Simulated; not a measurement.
H$_{4}$O$_{4}$Ti

Input file:

```
crystal:
  periodic: [false, false, false]
  atoms:
    - symbol: O
      position_ang: [-0.382193, 1.092306, -1.228645]
    - symbol: O
      position_ang: [1.763378, -0.496502, -0.032264]
    - symbol: O
      position_ang: [-0.976158, -1.519912, -0.109683]
    - symbol: O
      position_ang: [-0.267496, 0.693272, 1.667437]
    - symbol: Ti
      position_ang: [0.034390, -0.057624, 0.074229]
    - symbol: H
      position_ang: [0.203814, 1.588570, -1.806959]
    - symbol: H
      position_ang: [2.160461, -1.320232, -0.328777]
    - symbol: H
      position_ang: [-1.476001, -1.996960, 0.558678]
    - symbol: H
      position_ang: [-0.751309, 1.497668, 1.874851]
basis:
  gaussian: {orbitals: def2-TZVPD}
hamiltonian: {xc: {name: PBE0}}
output: {forces: true, orbitals: {seedname: orbitals}}
```

Launched as:

```sh
dft run input.yaml --threads 2 --pin off --max-ram 5220MiB --events-out events.jsonl --progress --plain --runs-dir runs
```

Geometry: PBE0-D4/def2-SVP.

All numbers below come from isolated molecule in a Gaussian basis; Kohn-Sham density functional theory, functional PBE0.

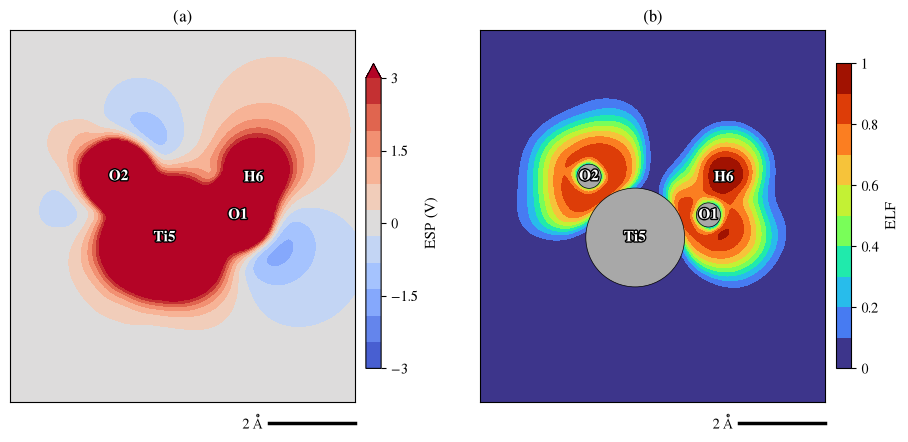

Figure 1. (a) molecular electrostatic potential; (b) electron localisation function on the plane of atoms O1, Ti5 and O2. Grey discs cover the atomic cores in the ELF map.

What do the fields say about this system?

Answer. Atoms in the plane: O, Ti and H. Ti–O (1.79 Å): the ELF peaks at about 0.85 in the valence shell of O, 0.5 Å from its nucleus, and is about 0.25 at the midpoint. O–H (0.96 Å): the ELF climbs to about 1 towards the hydrogen, as it does in any bond to H: an ordinary covalent bond to hydrogen. In this plane, outside the dense part of the molecule, the potential is most negative (−1.6 V) near O1 and O2.

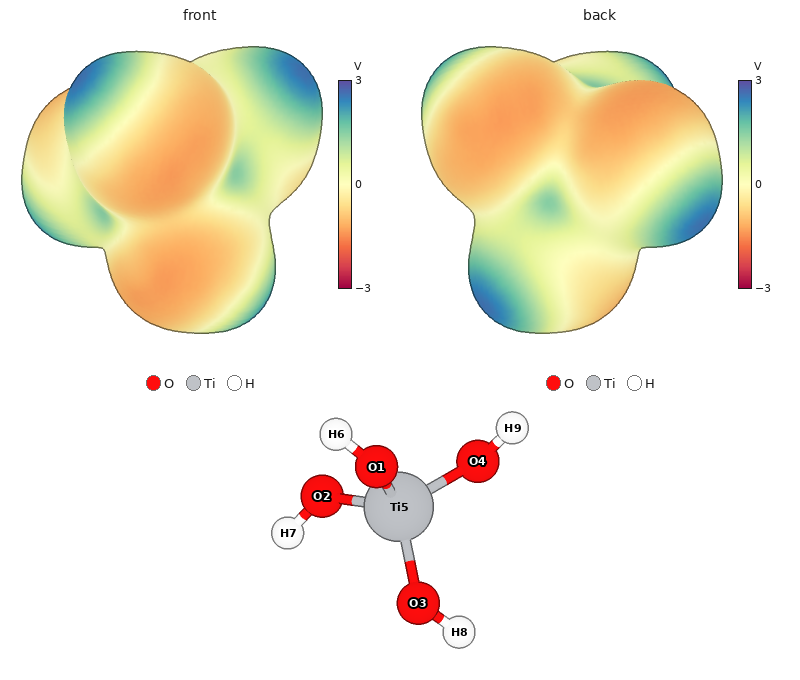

Figure 2. The electrostatic potential painted on the density surface at 0.002 e/bohr³, seen from the front and from behind; the colour scale runs from red (negative) to blue (positive). The bare structure is drawn below in the same view.

Describe the electrostatic potential map.

Answer. The most negative region (about −1.3 V, or −30 kcal/mol for a unit charge) lies over O1, O2, O3 and O4, the most positive (about +2.6 V, or +60 kcal/mol for a unit charge) over H6, H7, H8 and H9.

How polar is the molecule by this calculation?

Answer. Its dipole moment is zero.

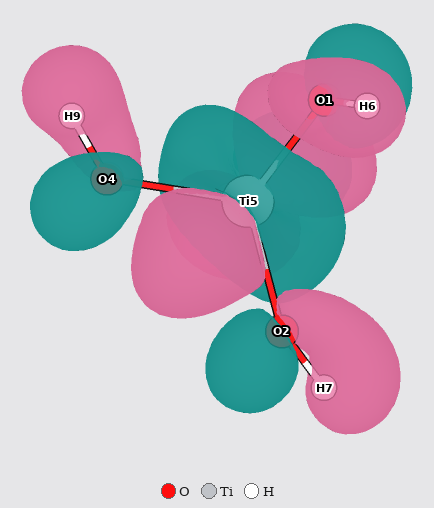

Figure 3. The LUMO at ±0.06 Å⁻³ᐟ² (teal and pink are the two phases), seen at an oblique angle.

What is the character of this orbital?

Answer. It lies mainly on Ti5 (about 70 %). Its energy is −1.05 eV.

Time and hardware: a run of the calculation behind this (9 atoms in its input) took 11 s (wall time) on 2 threads of Arm Neoverse V2. The host was shared, so the time is rough. The program was a development build.
